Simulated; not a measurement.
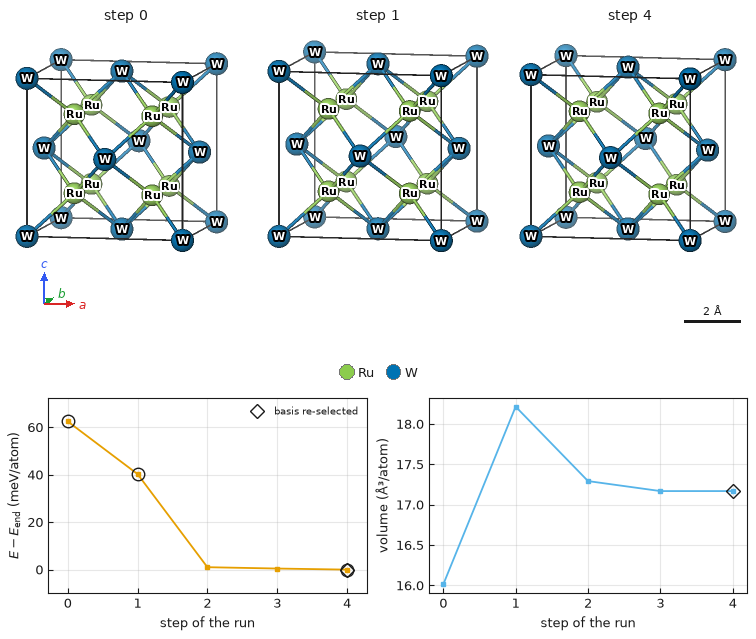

Frames of a relaxation of solid Ru$_{2}$W (a generated structure, set up in Fm-3m) (coarse preliminary run), marked on the history of the run. The picture is a ball-and-stick view of the conventional cell (4 times the calculation's cell), seen slightly off an axis. Lengths and directions refer to the drawn axes.

All numbers below come from DFT PBE, scalar-relativistic, plane waves, PAW.

The input:
```yaml
crystal:
  lattice:
    - [0.0, 2.8852774, 2.8852774]
    - [2.8852774, 0.0, 2.8852774]
    - [2.8852774, 2.8852774, 0.0]
  atoms:
    - { symbol: Ru, position: [0.25, 0.25, 0.25] }
    - { symbol: Ru, position: [0.75, 0.75, 0.75] }
    - { symbol: W, position: [0.0, 0.0, 0.0] }
basis:
  ecutwfc: 420
kpoints:
  mp_grid: { grid: [6, 6, 6] }
hamiltonian:
  xc: pbe
scf:
  occupations: { method: gaussian, width: 0.1 }
  lower_state_search: "off"
output:
  forces: true
  stress: true
  eigenvalues: true
relax:
  adjacent_minimum: "off"
  f_tol: 0.04
  max_steps: 70
  cell: { stress_tol: 0.4 }
```

Run as
```bash
dft run input.yaml --threads 1 --pin off --max-ram 2560MiB --backend cpu --events-out ev --progress --plain --runs-dir out
```

Question: Describe the path.

Answer: The atoms keep their places relative to the cell (all moves are under 0.005 Å). The volume changes by +7.2 %, with a = b = c 5.771 → 5.906 Å (+2.4 %). Some distances before and after: Ru1–Ru2 2.885 → 2.953 Å, Ru1–W3 2.499 → 2.557 Å. The space group stays Fm-3m (No. 225). The energy falls by 62.5 meV per atom in 3 accepted moves (4 points after the start). All forces vanish by symmetry, so only the cell relaxes. The pressure goes from 18.29 to 0.12 GPa. At 1 point the geometry stayed and the basis and grid were re-selected for the new cell (energy shift of 0.5 meV per atom at most each time). The run took 8.1 s on 1 thread of Arm Neoverse V1, with other jobs on the host, peak memory 0.32 GiB. Energy changes below include the shifts from bases selected anew. From step 0 to 1: volume +13.8 %, energy −22.2 meV per atom. From step 1 to 4: volume −5.7 %, energy −40.3 meV per atom.

| step | E − E(0), meV/atom | pressure, GPa | volume, Å³/atom | note |
| --- | --- | --- | --- | --- |
| 0 | 0.00 | 18.29 | 16.013 |  |
| 1 | -22.18 | -11.58 | 18.215 |  |
| 2 | -61.43 | -1.44 | 17.293 |  |
| 3 | -62.00 | 0.14 | 17.169 |  |
| 4 | -62.45 | 0.12 | 17.169 | same geometry, new basis |
